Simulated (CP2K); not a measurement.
# C2H3Cl (SMILES C=CCl) at HF/STO-3G

What is the vertical singlet–triplet gap of C2H3Cl at HF/STO-3G? 

The results are computed with CP2K 2026.2.

7 further runs of the same task are left out: 3 that didn't finish, 4 set aside as unsound or not needed.

## Step 1: The structure to begin with

The species is C2H3Cl (6 atoms), meant as a singlet with charge 0. As SMILES, `C=CCl`. Geometry: relaxed at PBE0-D4/def2-TZVP.

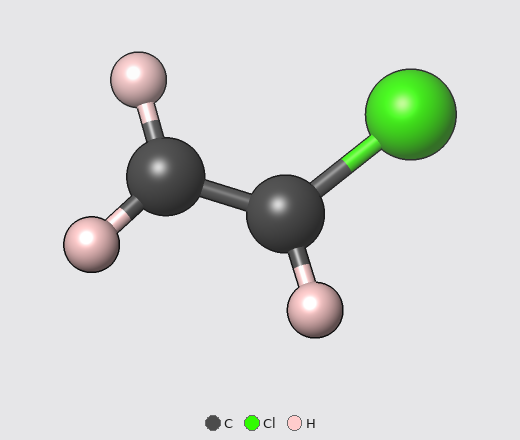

Viewed from a chosen angle; carbon dark grey, chlorine green, hydrogen pink.

## Step 2: The energy at HF/STO-3G

The input, run.inp:

```
&GLOBAL
   PROJECT_NAME run
   RUN_TYPE ENERGY
   PRINT_LEVEL MEDIUM
&END GLOBAL

&FORCE_EVAL
   METHOD QS
   &DFT
      BASIS_SET_FILE_NAME ./sto_3g.basis
      POTENTIAL_FILE_NAME POTENTIAL
      &QS
         METHOD GAPW
         EPS_DEFAULT 1.0E-10
      &END QS
      &MGRID
         CUTOFF 280
         REL_CUTOFF 50
         NGRIDS 4
      &END MGRID
      &POISSON
         PERIODIC NONE
         POISSON_SOLVER MULTIPOLE
      &END POISSON
      &SCF
         SCF_GUESS ATOMIC
         EPS_SCF 1.0E-07
         MAX_SCF 80
         ADDED_MOS 3
         &DIAGONALIZATION
            ALGORITHM STANDARD
         &END DIAGONALIZATION
         &MIXING
            METHOD DIRECT_P_MIXING
            ALPHA 0.4
         &END MIXING
      &END SCF
      &XC
         &XC_FUNCTIONAL NONE
         &END XC_FUNCTIONAL
         &HF
            FRACTION 1
            &SCREENING
               EPS_SCHWARZ 1.0E-10
            &END SCREENING
            &MEMORY
               MAX_MEMORY 1050
            &END MEMORY
         &END HF
      &END XC
      &PRINT
         &MOMENTS
            PERIODIC F
            REFERENCE COM
            MAX_MOMENT 1
         &END MOMENTS
         &MO ON
            ENERGIES T
            OCCUPATION_NUMBERS T
            NDIGITS 6
            &EACH
               QS_SCF 0
            &END EACH
            ADD_LAST NUMERIC
         &END MO
         &LOWDIN ON
         &END LOWDIN
         &HIRSHFELD OFF
         &END HIRSHFELD
      &END PRINT
   &END DFT
   &SUBSYS
      &CELL
         ABC 8.8 9.8 9.2
         PERIODIC NONE
      &END CELL
      &COORD
         C     -0.461860     0.202020    -0.539180
         C      0.378470    -0.011560     0.455830
         Cl     0.897380    -1.579540     0.939640
         H     -0.883050    -0.607730    -1.121290
         H     -0.744690     1.217510    -0.788270
         H      0.813760     0.779300     1.053260
      &END COORD
      &TOPOLOGY
         &CENTER_COORDINATES
         &END CENTER_COORDINATES
      &END TOPOLOGY
      &KIND C
         BASIS_SET STO-3G
         POTENTIAL ALL
         LEBEDEV_GRID 194
         RADIAL_GRID 100
      &END KIND
      &KIND Cl
         BASIS_SET STO-3G
         POTENTIAL ALL
         LEBEDEV_GRID 194
         RADIAL_GRID 100
      &END KIND
      &KIND H
         BASIS_SET STO-3G
         POTENTIAL ALL
         LEBEDEV_GRID 194
         RADIAL_GRID 100
      &END KIND
   &END SUBSYS
&END FORCE_EVAL
```

Command:

```console
OMP_NUM_THREADS=1 cp2k.psmp run.inp > run.out
```

The log of the run:

```text
CP2K| version string:                                       CP2K version 2026.2
[...]
 GLOBAL| Method name                                                        CP2K
[...]
 GLOBAL| Run type                                                         ENERGY
[...]
 DFT| Spin restricted Kohn-Sham (RKS) calculation                            RKS
 DFT| Multiplicity                                                             1
[...]
 DFT| Charge                                                                   0
[...]
 QS| Method:                                                                GAPW
[...]
 QS| Density cutoff [a.u.]:                                                140.0
[...]
 QS| Relative density cutoff [a.u.]:                                        25.0
[...]
                             - Atoms:                                          6
[...]
                             - Spherical basis functions:                     22
[...]
 Number of electrons:                                                         32
[...]
     1 P_Mix/Diag. 0.40E+00    0.4     1.18199235      -530.9064823841 -5.31E+02
[...]
    16 DIIS/Diag.  0.81E-07    0.2     0.00000009      -531.0775551750 -1.25E-12
  *** SCF run converged in    16 steps ***
[...]
  Overlap energy of the core charge distribution:               0.00000941534344
  Self energy of the core charge distribution:               -261.29934151141987
  Core Hamiltonian energy:                                   -272.05919561632345
  Hartree energy:                                              75.93528472015035
  Exchange-correlation energy:                                  0.00000000000000
  Hartree-Fock Exchange energy:                               -39.00067715656665
[...]
                     Mulliken Population Analysis
 #  Atom  Element  Kind  Atomic population                           Net charge
       1     C        1          6.114362                             -0.114362
       2     C        1          6.027163                             -0.027163
       3     Cl       2         17.130976                             -0.130976
       4     H        3          0.911610                              0.088390
       5     H        3          0.914911                              0.085089
       6     H        3          0.900977                              0.099023
 # Total charge                             32.000000                 -0.000000
[...]
  Dipole moment [Debye]
    X= -0.7278948E+00 Y=  0.1795344E+01 Z= -0.7150229E+00  Total=      2.0650301
 ENERGY| Total FORCE_EVAL ( QS ) energy [hartree]           -531.077555174997428
[...]
```

Wall time 3.6 s (1 thread of Arm Neoverse V2, shared host); peak memory 0.43 GiB.

## Step 3: The triplet, same level

The input, run.inp:

```
&FORCE_EVAL
 METHOD QS
 &DFT
  BASIS_SET_FILE_NAME ./sto_3g.basis
  POTENTIAL_FILE_NAME POTENTIAL
  CHARGE 0
  MULTIPLICITY 3
  UNRESTRICTED_KOHN_SHAM T
  &QS
   METHOD GAPW
   EPS_DEFAULT 1.0E-10
  &END QS
  ! real-space grids
  &MGRID
   CUTOFF 280
   REL_CUTOFF 50
   NGRIDS 4
  &END MGRID
  &POISSON
   PERIODIC NONE
   POISSON_SOLVER MULTIPOLE
  &END POISSON
  &SCF
   SCF_GUESS ATOMIC
   EPS_SCF 1.0E-06
   MAX_SCF 30
   &OT ON
    MINIMIZER DIIS
    PRECONDITIONER FULL_ALL
   &END OT
   &OUTER_SCF
    EPS_SCF 1.0E-06
    MAX_SCF 10
   &END OUTER_SCF
  &END SCF
  &XC
   &XC_FUNCTIONAL NONE
   &END XC_FUNCTIONAL
   &HF
    FRACTION 1
    &SCREENING
     EPS_SCHWARZ 1.0E-10
     SCREEN_ON_INITIAL_P F
    &END SCREENING
    &INTERACTION_POTENTIAL
     POTENTIAL_TYPE COULOMB
    &END INTERACTION_POTENTIAL
    &MEMORY
     MAX_MEMORY 1050
    &END MEMORY
   &END HF
  &END XC
  ! extra output
  &PRINT
   &MOMENTS
    PERIODIC F
    REFERENCE COM
    MAX_MOMENT 1
   &END MOMENTS
   &MO_CUBES
    NLUMO 5
    NHOMO -1
    WRITE_CUBE F
   &END MO_CUBES
   &LOWDIN ON
   &END LOWDIN
   &HIRSHFELD OFF
   &END HIRSHFELD
   &MO_MOLDEN ON
    NDIGITS 8
    NLUMO 5
   &END MO_MOLDEN
  &END PRINT
 &END DFT
 ! structure
 &SUBSYS
  ! box in angstrom
  &CELL
   ABC [angstrom] 8.8 9.8 9.2
   PERIODIC NONE
  &END CELL
  &COORD
   SCALED T
   C    0.44670170   0.53908520   0.44509076
   C    0.54219375   0.51729133   0.55324402
   Cl   0.60116080   0.35729337   0.60583207
   H    0.39883920   0.45645765   0.38181793
   H    0.41456193   0.64270663   0.41801576
   H    0.59165852   0.59799133   0.61818207
  &END COORD
  &KIND C
   BASIS_SET STO-3G
   POTENTIAL ALL
   LEBEDEV_GRID 194
   RADIAL_GRID 100
  &END KIND
  &KIND Cl
   BASIS_SET STO-3G
   POTENTIAL ALL
   LEBEDEV_GRID 194
   RADIAL_GRID 100
  &END KIND
  &KIND H
   BASIS_SET STO-3G
   POTENTIAL ALL
   LEBEDEV_GRID 194
   RADIAL_GRID 100
  &END KIND
 &END SUBSYS
&END FORCE_EVAL

&GLOBAL
 PROJECT_NAME run
 RUN_TYPE ENERGY
 PRINT_LEVEL MEDIUM
&END GLOBAL
```

Command:

```console
OMP_NUM_THREADS=1 cp2k.psmp -i run.inp -o run.out
```

The log of the run:

```text
CP2K| version string:                                       CP2K version 2026.2
[...]
 GLOBAL| Method name                                                        CP2K
[...]
 GLOBAL| Run type                                                         ENERGY
[...]
 DFT| Spin unrestricted (spin-polarized) Kohn-Sham calculation               UKS
 DFT| Multiplicity                                                             3
[...]
 DFT| Charge                                                                   0
[...]
 QS| Method:                                                                GAPW
[...]
 QS| Density cutoff [a.u.]:                                                140.0
[...]
 QS| Relative density cutoff [a.u.]:                                        25.0
[...]
                             - Atoms:                                          6
[...]
                             - Spherical basis functions:                     22
[...]
 Number of electrons:                                                         17
[...]
     1 OT DIIS     0.15E+00    0.5     0.36476817      -511.0433047499 -5.11E+02
[...]
    28 OT DIIS     0.15E+00    0.3     0.00000077      -530.9444065555 -4.68E-10
  *** SCF run converged in    28 steps ***
[...]
  Overlap energy of the core charge distribution:               0.00000941534129
  Self energy of the core charge distribution:               -261.29934151141987
  Core Hamiltonian energy:                                   -271.58857678479797
  Hartree energy:                                              75.70367846287526
  Exchange-correlation energy:                                  0.00000000000000
  Hartree-Fock Exchange energy:                               -39.16569260815666
[...]
                     Mulliken Population Analysis
 #  Atom  Element  Kind  Atomic population (alpha,beta) Net charge  Spin moment
       1     C        1         3.648308     2.463125    -0.111434     1.185183
       2     C        1         3.575574     2.435238    -0.010812     1.140335
       3     Cl       2         8.545634     8.583227    -0.128861    -0.037594
       4     H        3         0.412181     0.507362     0.080458    -0.095181
       5     H        3         0.413563     0.508972     0.077465    -0.095410
       6     H        3         0.404741     0.502075     0.093184    -0.097334
 # Total charge and spin       17.000000    15.000000    -0.000000     2.000000
[...]
  Dipole moment [Debye]
    X= -0.6483553E+00 Y=  0.1718153E+01 Z= -0.6258940E+00  Total=      1.9401433
[...]
 HOMO - LUMO gap [eV] :   14.746233
 ENERGY| Total FORCE_EVAL ( QS ) energy [hartree]           -530.944406555453156
[...]
```

Wall time 16 s (1 thread of Arm Neoverse V2, shared host); peak memory 0.45 GiB.

## Step 4: Outcome

At HF/STO-3G:

```
                                        quantity          value
                           singlet: total energy  -531.07756 Eh
                          singlet: dipole moment         2.07 D
                            singlet: HOMO energy       -8.88 eV
                            singlet: LUMO energy        7.77 eV
                          singlet: HOMO–LUMO gap       16.66 eV
                           triplet: total energy  -530.94441 Eh
                          triplet: dipole moment         1.94 D
     triplet: HOMO energy (highest over α and β)       -5.89 eV
      triplet: LUMO energy (lowest over α and β)        4.00 eV
                                   triplet: ⟨S²⟩          2.024
vertical energy of the triplet above the singlet       3.623 eV
```

**Reading.** At this shape the triplet lies 3.62 eV (84 kcal/mol) above the singlet. In a minimal basis such a difference can be off by several eV, whatever the method.
